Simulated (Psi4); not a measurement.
**Property calculation, with input and output: BNH$_{4}$**

System: BNH$_{4}$, SMILES BN.
Method: HF/cc-pVTZ, RHF, dispersion D3M(BJ), ddPCM solvent acetone (Psi4 1.11).

Some settings of this run were made unusual or wrong on purpose. The geometry comes from this level: PBE0-D4/def2-TZVP.

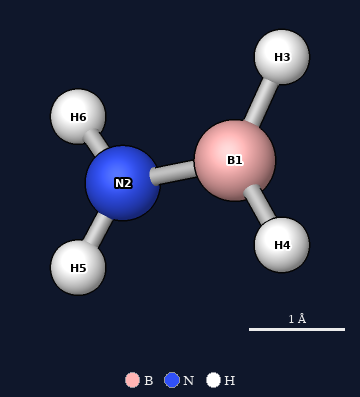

**Figure 1.** The structure as given in the input (ball-and-stick view, seen at an oblique angle; atoms are numbered from 1 in the order of the input). Bond lengths as drawn: B–H 1.20 Å, B–N 1.38 Å and H–N 1.01 Å.

## Outcome

| quantity | value |
| --- | --- |
| outcome | converged |
| total energy | −81.565722 hartree |
| dispersion energy | −0.036050 hartree |
| solvation energy | −0.003369 hartree |
| basis functions | 116 |
| HOMO | −11.95 eV |
| LUMO | 3.48 eV |
| dipole moment | 2.09 D |
| hardware | 1 thread of INTEL XEON PLATINUM @ 2.30GHz (Emerald Rapids), 24 GiB of memory available, shared host |
| wall time | 14 s |
| peak memory | 0.59 GiB |

Some settings of this run were drawn to be unusual or wrong (d_convergence set to 1e-14; maxiter set to 80). It converged; results that depend on the unusual settings are not reference values.

## Input file (bh4n.py)
```python
import psi4

psi4.set_memory('1600 MB')
psi4.set_num_threads(1)
psi4.core.set_output_file('output.dat', False)

mol = psi4.geometry("""
0 1
B
N 1 1.384924
H 1 1.197064 2 119.00323
H 1 1.197036 3 121.98914 2 179.99388
H 2 1.005873 1 123.23009 4 0.00539
H 2 1.005781 5 113.53278 1 -179.99309
units angstrom
symmetry c1
""")

options = {'basis': 'cc-pVTZ', 'scf_type': 'pk', 'd_convergence': 1e-14, 'maxiter': 80, 'ddx': True, 'ddx_model': 'pcm', 'ddx_solvent': 'acetone', 'ddx_radii_set': 'uff'}
psi4.set_options(options)

e, wfn = psi4.energy('hf-d3mbj2b', molecule=mol, return_wfn=True)
psi4.oeprop(wfn, 'LOWDIN_CHARGES', 'NO_OCCUPATIONS')
print(f'total energy {e:.8f} hartree = {e * 27.211386:.5f} eV')
for k, v in sorted(psi4.core.scalar_variables().items()):
    print(f'{k:45s} {v:18.10f}')
```

Run as:
```bash
python bh4n.py
```

## The program's output
```
PCM or DDX continuum solvation does not make use of molecular symmetry: further calculations in C1 point group.

   => Loading Basis Set <=

    Name: CC-PVTZ
    Role: ORBITAL
    Keyword: BASIS

   => HF-D3M(BJ): Empirical Dispersion <=

        s6 =       1.000000
        s8 =       0.713190
        a1 =       0.079541
        a2 =       3.627854

         ---------------------------------------------------------
                                   SCF
                              RHF Reference
                        1 Threads,   1525 MiB Core
         ---------------------------------------------------------

  ==> Geometry <==

    Molecular point group: c1
    Full point group: C1

    Geometry (in Angstrom), charge = 0, multiplicity = 1:

       Center              X                  Y                   Z               Mass
    ------------   -----------------  -----------------  -----------------  -----------------
         B           -0.000000095954     0.000002624191    -0.761813680230    11.009305360000
         N           -0.000000095954     0.000002624191     0.623110319770    14.003074004430
         H           -0.000000095954     1.046945671010    -1.342220844912     1.007825032230
         H           -0.000108540549    -1.046871357118    -1.342287659659     1.007825032230
         H           -0.000008102379    -0.841386637583     1.174331330106     1.007825032230
         H            0.000119120289     0.841247196050     1.174384277133     1.007825032230

  Running in c1 symmetry.

  Rotational constants: A =      4.63645  B =      0.92433  C =      0.77069 [cm^-1]
  Rotational constants: A = 138997.20581  B =  27710.84368  C =  23104.64226 [MHz]
  Nuclear repulsion =   32.316088889946727

  Charge       = 0
  Multiplicity = 1
  Electrons    = 16
  Nalpha       = 8
  Nbeta        = 8

  ==> Algorithm <==

  SCF Algorithm Type is PK.
  DIIS enabled.
  MOM disabled.
  Fractional occupation disabled.
  Guess Type is SAD.
  Energy threshold   = 1.00e-06
  Density threshold  = 1.00e-14
  Integral threshold = 1.00e-12

  ==> Primary Basis <==

  Basis Set: CC-PVTZ
    Blend: CC-PVTZ
    Number of shells: 44
    Number of basis functions: 116
    Number of Cartesian functions: 130
    Spherical Harmonics?: true
    Max angular momentum: 3

  +----------------------------------------------------------------+
  |                                                                |
  |                        888      888 Y8b    d8Y                 |
  |                        888      888  Y8b  d8Y                  |
  |                        888      888   Y8888Y                   |
  |                    .d88888  .d88888    Y88Y                    |
  |                   d88  888 d88  888    d88b                    |
  |                   888  888 888  888   d8888b                   |
  |                   Y88b 888 Y88b 888  d8Y  Y8b                  |
  |                     Y88888   Y88888 d8Y    Y8b                 |
  |                                                                |
  |                              |
  |                         Version: 0.7.0                         |
  |                                                                |
  +----------------------------------------------------------------+
    enable_fmm              = True
    eta                     = 0.1
    fmm_local_lmax          = 6
    fmm_multipole_lmax      = 9
    incore                  = False
    jacobi_n_diis           = 20
    lmax                    = 9
    logfile                 =
    maxiter                 = 100
    n_lebedev               = 302
    n_proc                  = 1
    shift                   = 0.0
    solvent_kappa           = 0.0
    solvent_epsilon         = 20.493
    solvent_epsilon_optical = 1.841
    tol                     = 1e-08

    DDX numerical integration setup:

    dft_block_scheme     = ATOMIC
    dft_nuclear_scheme   = BECKE
    dft_pruning_scheme   = ROBUST
    dft_radial_points    = 35
    dft_radial_scheme    = BECKE
    dft_spherical_points = 110

    Cavity sphere setup (in Angstrom):

    Charge       X            Y            Z          Radius
    ------   ----------   ----------   ----------   ----------
      5.00    -0.000000     0.000003    -0.761814     2.245650
      7.00    -0.000000     0.000003     0.623110     2.013000
      1.00    -0.000000     1.046946    -1.342221     1.587300
      1.00    -0.000109    -1.046871    -1.342288     1.587300
      1.00    -0.000008    -0.841387     1.174331     1.587300
      1.00     0.000119     0.841247     1.174384     1.587300

    Cavity sphere setup (in Bohr):

    Charge       X            Y            Z          Radius
    ------   ----------   ----------   ----------   ----------
      5.00    -0.000000     0.000005    -1.439619     4.243663
      7.00    -0.000000     0.000005     1.177508     3.804019
      1.00    -0.000000     1.978441    -2.536430     2.999562
      1.00    -0.000205    -1.978300    -2.536556     2.999562
      1.00    -0.000015    -1.589990     2.219165     2.999562
      1.00     0.000225     1.589727     2.219265     2.999562

  ==> Integral Setup <==

  Using in-core PK algorithm.
   Calculation information:
      Number of atoms:                   6
      Number of AO shells:              44
      Number of primitives:             84
      Number of atomic orbitals:       130
      Number of basis functions:       116

      Integral cutoff                 1.00e-12
      Number of threads:                 1

  Performing in-core PK
  Using 46056582 doubles for integral storage.
  We computed 489392 shell quartets total.
  Whereas there are 490545 unique shell quartets.

  ==> DiskJK: Disk-Based J/K Matrices <==

    J tasked:                  Yes
    K tasked:                  Yes
    wK tasked:                  No
    Memory [MiB]:             1144
    Schwarz Cutoff:          1E-12

  Minimum eigenvalue in the overlap matrix is 1.1713156689E-03.
  Reciprocal condition number of the overlap matrix is 1.8071689055E-04.
    Using symmetric orthogonalization.

  ==> Pre-Iterations <==

  SCF Guess: Superposition of Atomic Densities via on-the-fly atomic UHF (no occupation information).

   -------------------------
    Irrep   Nso     Nmo
   -------------------------
     A        116     116
   -------------------------
    Total     116     116
   -------------------------

  ==> Iterations <==

                        Total Energy        Delta E     RMS |[F,P]|

   @RHF iter SAD:   -80.74639117674617   -8.07464e+01   0.00000e+00
   @RHF iter   1:   -81.48814847320864   -7.41757e-01   3.53226e-03 ADIIS/DIIS
   @RHF iter   2:   -81.54665468007344   -5.85062e-02   1.87708e-03 ADIIS/DIIS
   @RHF iter   3:   -81.56504834211795   -1.83937e-02   2.53973e-04 ADIIS/DIIS
   @RHF iter   4:   -81.56568535820034   -6.37016e-04   5.93779e-05 DIIS
   @RHF iter   5:   -81.56572000756951   -3.46494e-05   9.84904e-06 DIIS
   @RHF iter   6:   -81.56572169253087   -1.68496e-06   2.24662e-06 DIIS
   @RHF iter   7:   -81.56572180283834   -1.10307e-07   5.67775e-07 DIIS
   @RHF iter   8:   -81.56572181136818   -8.52984e-09   1.39115e-07 DIIS
   @RHF iter   9:   -81.56572181176904   -4.00860e-10   2.49527e-08 DIIS
   @RHF iter  10:   -81.56572181177397   -4.93117e-12   3.55881e-09 DIIS
   @RHF iter  11:   -81.56572181176816    5.81224e-12   4.19256e-10 DIIS
   @RHF iter  12:   -81.56572181177729   -9.13758e-12   6.85196e-11 DIIS
   @RHF iter  13:   -81.56572181178667   -9.37916e-12   1.15067e-11 DIIS
   @RHF iter  14:   -81.56572181178529    1.37845e-12   2.00005e-12 DIIS
   @RHF iter  15:   -81.56572181178433    9.66338e-13   4.08173e-13 DIIS
   @RHF iter  16:   -81.56572181178272    1.60583e-12   1.09342e-13 DIIS
   @RHF iter  17:   -81.56572181178186    8.66862e-13   4.73085e-14 DIIS
   @RHF iter  18:   -81.56572181178122    6.39488e-13   1.66718e-14 DIIS
   @RHF iter  19:   -81.56572181178120    1.42109e-14   1.16297e-14 DIIS
   @RHF iter  20:   -81.56572181178102    1.84741e-13   9.21259e-15 DIIS
  Energy and wave function converged.

  ==> Post-Iterations <==

    Orbital Energies [Eh]
    ---------------------

    Doubly Occupied:

       1A    -15.553791     2A     -7.586829     3A     -1.159592
       4A     -0.717809     5A     -0.681814     6A     -0.558227
       7A     -0.468237     8A     -0.439140

    Virtual:

       9A      0.127817    10A      0.151075    11A      0.195437
      12A      0.222821    13A      0.236841    14A      0.291372
      15A      0.293250    16A      0.298928    17A      0.351658
      18A      0.488901    19A      0.512034    20A      0.544129
      21A      0.563019    22A      0.609659    23A      0.662629
      24A      0.686575    25A      0.715965    26A      0.720440
      27A      0.782135    28A      0.831418    29A      0.834315
      30A      0.861466    31A      0.885368    32A      1.077500
      33A      1.122007    34A      1.123428    35A      1.176066
      36A      1.204725    37A      1.291912    38A      1.307896
      39A      1.417267    40A      1.444860    41A      1.488356
      42A      1.571637    43A      1.587395    44A      1.599426
      45A      1.621500    46A      1.659086    47A      1.734465
      48A      1.742620    49A      1.909842    50A      1.917120
      51A      2.088702    52A      2.127796    53A      2.150979
      54A      2.240555    55A      2.270836    56A      2.273863
      57A      2.323758    58A      2.388330    59A      2.404681
      60A      2.518616    61A      2.631344    62A      2.771802
      63A      2.788783    64A      2.926934    65A      3.177287
      66A      3.336315    67A      3.358000    68A      3.416348
      69A      3.446756    70A      3.542305    71A      3.616050
      72A      3.637977    73A      3.700424    74A      3.813148
      75A      3.908983    76A      3.909781    77A      3.925439
      78A      3.934774    79A      4.066215    80A      4.073416
      81A      4.166042    82A      4.218574    83A      4.225016
      84A      4.238251    85A      4.271057    86A      4.353904
      87A      4.420000    88A      4.429945    89A      4.446596
      90A      4.471157    91A      4.544151    92A      4.577070
      93A      4.603004    94A      4.763475    95A      4.817196
      96A      4.865689    97A      4.952553    98A      4.957418
      99A      5.093945   100A      5.103310   101A      5.127348
     102A      5.189076   103A      5.297642   104A      5.399971
     105A      5.616043   106A      5.788648   107A      5.993222
     108A      5.994501   109A      6.137047   110A      6.170654
     111A      6.172155   112A      6.428851   113A      6.707921
     114A      7.416668   115A     10.242808   116A     13.661008

    Final Occupation by Irrep:
              A
    DOCC [     8 ]
    NA   [     8 ]
    NB   [     8 ]

  @RHF Final Energy:   -81.56572181178102

   => Energetics <=

    Nuclear Repulsion Energy =             32.3160888899467267
    One-Electron Energy =                -173.3734248361597281
    Two-Electron Energy =                  59.5310335209724002
    DD Solvation Energy =                 -0.0033690901876233
    Total Energy =                        -81.5657218117810174

Computation Completed

Properties will be evaluated at   0.000000,   0.000000,   0.000000 [a0]

Properties computed using the SCF density matrix

 Multipole Moments:

 ------------------------------------------------------------------------------------
     Multipole            Electronic (a.u.)      Nuclear  (a.u.)        Total (a.u.)
 ------------------------------------------------------------------------------------

 L = 1.  Multiply by 2.5417464519 to convert [e a0] to [Debye]
 Dipole X            :          0.0001084            0.0000023            0.0001107
 Dipole Y            :         -0.0000379           -0.0000636           -0.0001014
 Dipole Z            :          0.4131456            0.4099023            0.8230479
 Magnitude           :                                                    0.8230479

 ------------------------------------------------------------------------------------

	total time  =         14 seconds =       0.23 minutes

Properties will be evaluated at   0.000000,   0.000000,   0.000000 [a0]
OEProp: No title given, name of density matrix used for the following properties is 'SCF density'
  Lowdin Charges: (a.u.)
   Center  Symbol    Alpha    Beta     Spin     Total
       1     B     2.64391  2.64391  0.00000 -0.28781
       2     N     3.24192  3.24192  0.00000  0.51615
       3     H     0.53004  0.53004  0.00000 -0.06007
       4     H     0.53004  0.53004  0.00000 -0.06007
       5     H     0.52702  0.52702  0.00000 -0.05405
       6     H     0.52707  0.52707  0.00000 -0.05415

  Total alpha =  8.00000, Total beta =  8.00000, Total charge =  0.00000
  Natural Orbital Occupations:

  Total Occupations:
  HONO-2 :    6  A    2.000
  HONO-1 :    7  A    2.000
  HONO-0 :    8  A    2.000
  LUNO+0 :    9  A    0.000
  LUNO+1 :   10  A    0.000
  LUNO+2 :   11  A    0.000
  LUNO+3 :   12  A    0.000
```

## Standard output
```
total energy -81.56572181 hartree = -2219.51634 eV
CURRENT ENERGY                                    -81.5657218118
CURRENT REFERENCE ENERGY                          -81.5657218118
DD SOLVATION ENERGY                                -0.0033690902
DISPERSION CORRECTION ENERGY                       -0.0360502964
HF KINETIC ENERGY                                  81.4304701793
HF POTENTIAL ENERGY                              -162.9961919910
HF TOTAL ENERGY                                   -81.5263024252
HF-D3M(BJ) DISPERSION CORRECTION ENERGY            -0.0360502964
NUCLEAR REPULSION ENERGY                           32.3160888899
ONE-ELECTRON ENERGY                              -173.3734248362
PCM POLARIZATION ENERGY                             0.0000000000
PE ENERGY                                           0.0000000000
SCF ITERATION ENERGY                              -81.5657218118
SCF ITERATIONS                                     20.0000000000
SCF TOTAL ENERGY                                  -81.5657218118
TWO-ELECTRON ENERGY                                59.5310335210
```
